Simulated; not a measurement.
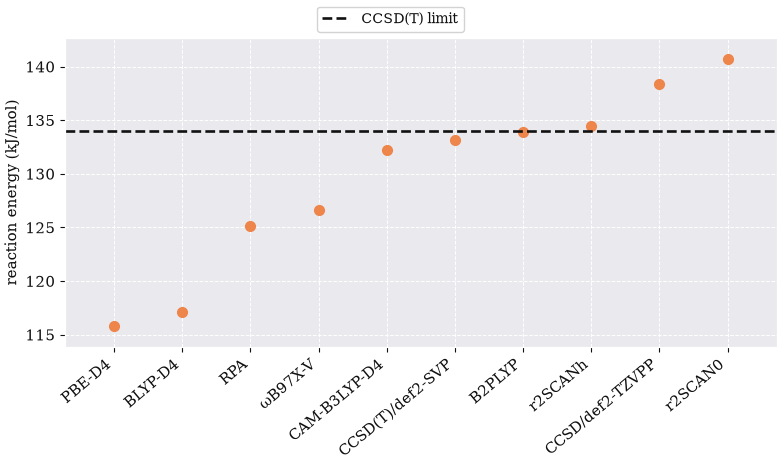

Electronic reaction energy of CH₄CdOS (C[S][Cd][OH]) + SiHOF₃ (O[Si](F)(F)F) → CdH₂O₂ ([OH][Cd][OH]) + CH₃F₃SSi (CS[Si](F)(F)F) (SMILES in brackets) at several levels (functionals in def2-TZVPP unless a basis is named), isolated molecules at PBE0-D4 triple-zeta geometries, minima by their frequencies, no zero-point or thermal terms. The line is frozen-core CCSD(T) at the basis limit (MP2 extrapolated from triple and quadruple zeta, plus CCSD(T) less MP2 in a smaller set). RPA and B2PLYP hold a correlation term that converges slowly with the basis, so part of the distance to the limit is basis error. No dispersion term is added to B2PLYP, r2SCANh and r2SCAN0. The distance of CCSD(T)/def2-SVP and CCSD/def2-TZVPP to the limit includes basis error. Core potentials past Kr.

Question: What do zero-point energy and temperature add?

Answer: Zero-point change −2.3 kJ/mol; at 298.15 K and 1 bar the CCSD(T) limit plus thermal terms gives an enthalpy of reaction of 132.4 and a free energy of 134.9 kJ/mol (harmonic PBE0-D4 modes, ideal gas).

Question: Give the values.

Answer:
| level | kJ/mol | less CCSD(T) limit |
| --- | --- | --- |
| PBE-D4 | 115.8 | −18.1 |
| BLYP-D4 | 117.1 | −16.9 |
| RPA | 125.1 | −8.9 |
| ωB97X-V | 126.6 | −7.4 |
| CAM-B3LYP-D4 | 132.2 | −1.7 |
| CCSD(T)/def2-SVP | 133.1 | −0.8 |
| B2PLYP | 133.9 | −0.1 |
| r2SCANh | 134.5 | 0.5 |
| CCSD/def2-TZVPP | 138.4 | 4.4 |
| r2SCAN0 | 140.7 | 6.7 |
| CCSD(T) limit | 134.0 | 0.0 |

Known limits of this run: outer-core shells are correlated without core-valence functions, which makes the correlated values less sure; one conformer of each flexible molecule.
